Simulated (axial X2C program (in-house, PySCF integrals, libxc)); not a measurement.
Run report: BiNa⁻, relativistic diatomic calculation

BiNa⁻, single determinant with M_S = 3/2 and |Λ| = 0. Level asked for: B97-3, spin-free X2C-1e, Bi dyall-acv3z, Na dyall-av3z (cores contracted) (axial X2C program (in-house, PySCF integrals, libxc)).

What the run reported:

- outcome: not converged in a step after the SCF shown
- largest ⟨S²⟩ along the curve: 3.76
- hardware: 1 thread of Intel Xeon @ 2.60GHz (Ice Lake), 24 GiB of memory available, shared host
- wall time: 12 s
- peak memory: 0.59 GiB

Diagnosis:

The SCF whose log is shown converged, but a later step did not. The run therefore gave no full result.

Input file:
```
{"zs": [83, 11], "q": -1, "bas": ["dyall-acv3z", "dyall-av3z"], "levels": ["PBE0", "HF", "B97-3"], "cc": true, "r0": 3.06, "thr": -1.0, "nmax": 90, "npts": 10, "nst": 2, "ntry": 6}
```

The line is the task of a batch: nuclear charges, charge, bases, the levels to run, a first guess of the distance and further settings. This report covers B97-3 without spin-orbit coupling. The log is that of the reference distance 3.052 Å.

The run was one of a batch that the task file lists, launched with:
```bash
python <driver script> task.json out
```

Output:
```
spin-free X2C-1e  B97-3
basis functions 247  fitting functions 1291  grid points 5086
iter        total energy     max residual
   1     -21697.610265861     1.28e-01
   2     -21697.611789759     7.89e-03
   3     -21697.612223963     2.70e-02
   4     -21697.612355935     1.08e-03
   5     -21697.612374084     2.63e-03
   6     -21697.612382214     4.88e-04
   7     -21697.612385843     8.20e-04
   8     -21697.612387177     1.07e-04
   9     -21697.612387510     1.49e-04
  10     -21697.612387633     5.68e-05
  11     -21697.612387665     2.39e-05
  12     -21697.612387684     2.72e-05
  13     -21697.612387693     8.03e-06
converged
one-electron -30000.02185417  Coulomb 8561.89742516  exact exchange -110.87009259  xc functional -306.92022309  nuclear repulsion 158.30235700
```

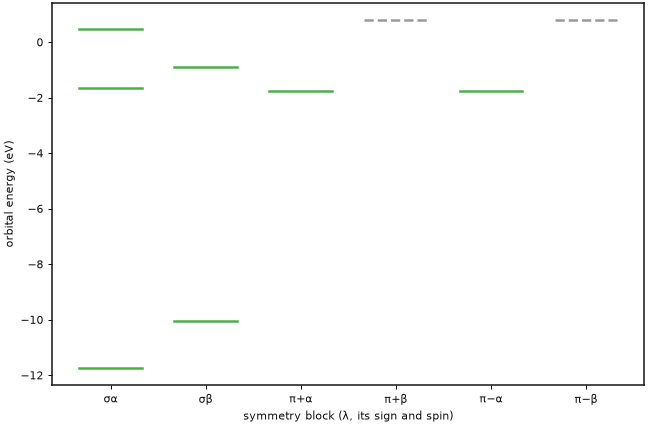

Figure 1. Orbital energies near the frontier at 3.05 Å, filled (solid) and empty (dashed); a label such as π−α means λ = −1 and α spin. The highest filled orbital (σα; 58 % Na s, 26 % Na p) lies at 0.47 eV, the lowest empty one (π+β; 83 % Bi p, 10 % Na p) at 0.78 eV. A filled level above zero is held only by the finite basis .
